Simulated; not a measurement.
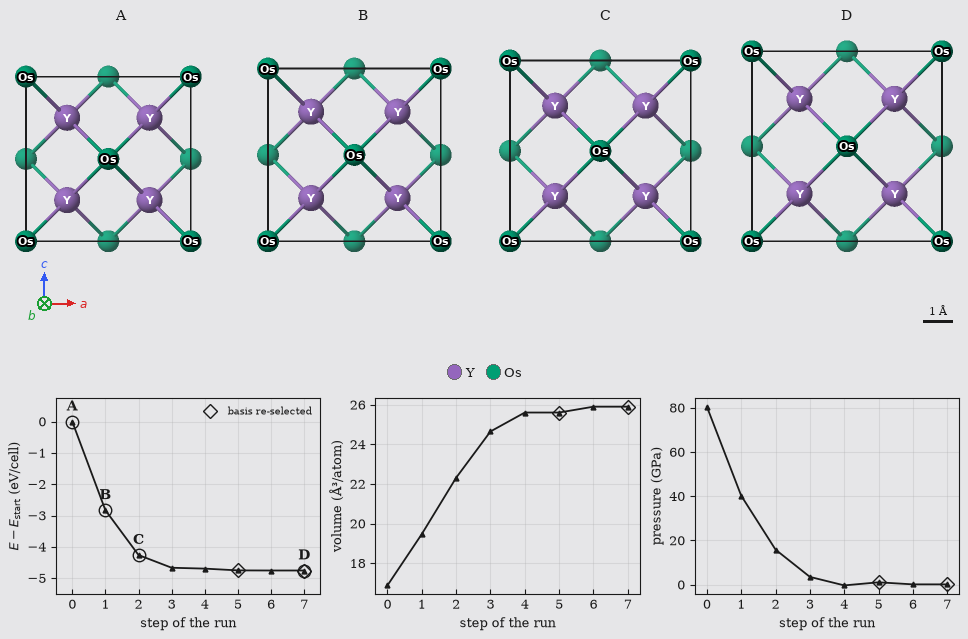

Frames of a relaxation of a crystal of Y₂Os (a generated structure, set up in Fm-3m) (coarse preliminary run), marked on the history of the run. Style: ball-and-stick. Shown: the conventional cell (4 times the calculation's cell), along the b axis. Lengths and directions refer to the drawn axes.

These are results of DFT PBE, scalar-relativistic, plane waves, PAW, not measurements. Set-up: plane-wave cutoff 420 eV; k-point mesh 6 × 6 × 6; occupations gaussian; smearing width 0.1 eV; no spin polarisation; cell and atoms relaxed; force threshold 0.04 eV/Å; at most 70 steps.

Q: What happens along the run?

A: No atom moves by more than 0.005 Å relative to the cell. The volume changes by +53.4 %, with a = b = c 5.873 → 6.774 Å (+15.3 %). Near-neighbour distances that change, for instance: Y–Y 2.936 → 3.387 Å, Os–Y 2.543 → 2.933 Å. The space group stays Fm-3m (No. 225). After 5 accepted moves (7 points after the start) the energy has fallen by 4.755 eV per cell of the calculation. All forces vanish by symmetry, so only the cell relaxes. Pressure: 80.50 GPa at the start and 0.15 GPa at the end. The SCF was repeated twice at an unchanged geometry on a basis and grid sized afresh for the cell, which shifted the energy by 56.8 meV per cell of the calculation at most. Cost: 12 s on 1 thread of Arm Neoverse V1, with other jobs on the host, peak memory 0.35 GiB. Energy changes below include the shifts from bases selected anew. From step 0 to 1: volume +15.3 %, energy −2.830 eV per cell of the calculation. From step 1 to 2: volume +14.6 %, energy −1.431 eV per cell of the calculation. From step 2 to 7: volume +16.1 %, energy −0.494 eV per cell of the calculation.

```tsv
step	E − E(0), meV/atom	pressure, GPa	volume, Å³/atom	note
0	0.00	80.50	16.880	
1	-943.46	40.23	19.472	
2	-1420.43	15.86	22.315	
3	-1555.86	3.54	24.652	
4	-1565.08	-0.31	25.608	
5	-1584.02	1.09	25.608	same geometry, new basis
6	-1585.13	0.16	25.903	
7	-1585.15	0.15	25.903	same geometry, new basis
```
